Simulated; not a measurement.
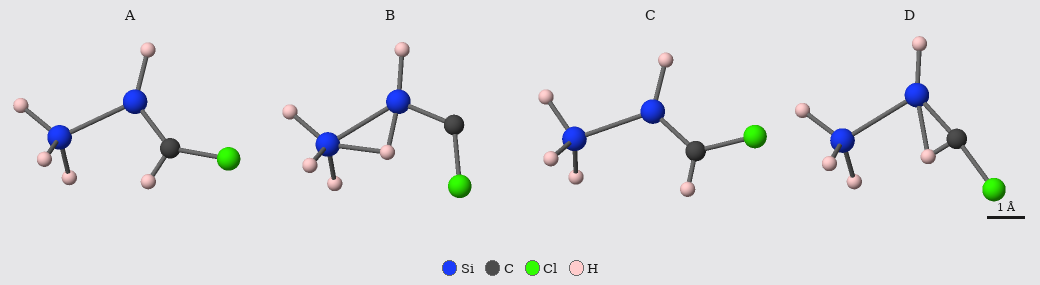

4 geometries from one relaxation of CH5ClSi2, in shuffled order. The picture is a ball-and-stick view, seen at a tilt.

The run was meant to prepare an end point of a later path (hydrogen shift) calculation, from a guessed geometry; whether the relaxed structure still is that end point isn't judged here.

These are results of an electronic-structure code, RKS BHLYP/def2-SVP, not measurements. Set-up: no spin polarisation; force threshold 0.02 eV/Å; at most 50 steps.

### Put them in the order of the run, from the start to the converged end.

B, D, A, C. They are steps 0, 4, 9, 17, at +6.344 eV, +2.692 eV, +0.229 eV relative to the last. Over 16 accepted moves (17 points after the start) the energy falls by 6.344 eV. The largest force component goes from 2.3 to 0.0018 eV/Å. The line search rejected the trial step at point 14 of the run, counted from 0. The atom that moves furthest after the best rigid fit is the Cl atom (1.68 Å). By element the largest moves are Cl 1.68 Å, H 1.61 Å, C 0.88 Å, Si 0.42 Å. Among the contacts that change: H–Si 1.742 → 3.636 Å, H–Si 1.440 → 2.469 Å, C–H 2.020 → 1.086 Å, C–Si 1.767 → 1.717 Å. New bonds form: C–H (2.02 → 1.09 Å). Bonds break: H–Si (1.44 → 2.47 Å), H–Si (1.74 → 3.64 Å). Among the angles between lasting bonds that change: C–Si–H 111.2° → 119.5°, Si–Si–C 126.8° → 120.3°, Si–C–Cl 120.7° → 125.8°. Among other motions, groups turn about C–Si by about 180°. The run took 33 s on 2 threads of Intel(R) Xeon(R) Platinum 8488C (Sapphire Rapids), with other jobs on the host, peak memory 0.2 GiB.
